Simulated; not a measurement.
```xyz
5
charge 0, multiplicity 2
F     1.7458   -0.1114    1.1781
C    -0.5310    0.0853   -0.1982
Si    0.5433   -1.0985    0.7293
H    -1.5266   -0.1989   -0.5364
H    -0.1506    0.9930   -0.6676
```

Describe the molecule in this file.

Formula CH₂FSi. The point group is C1. It is an open-shell species. Coordination: 1 C trigonal planar; 1 Si bent.

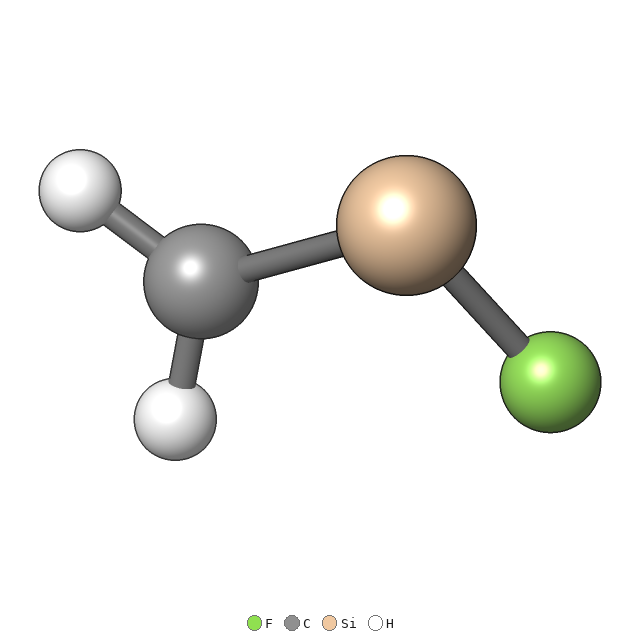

Source: calculation with the program.

Timing: the PBE-D4/def2-TZVPP run behind this (5 atoms in its input) took 4.5 s on 2 threads of Arm Neoverse N1. The host was shared, and the program was a development build.
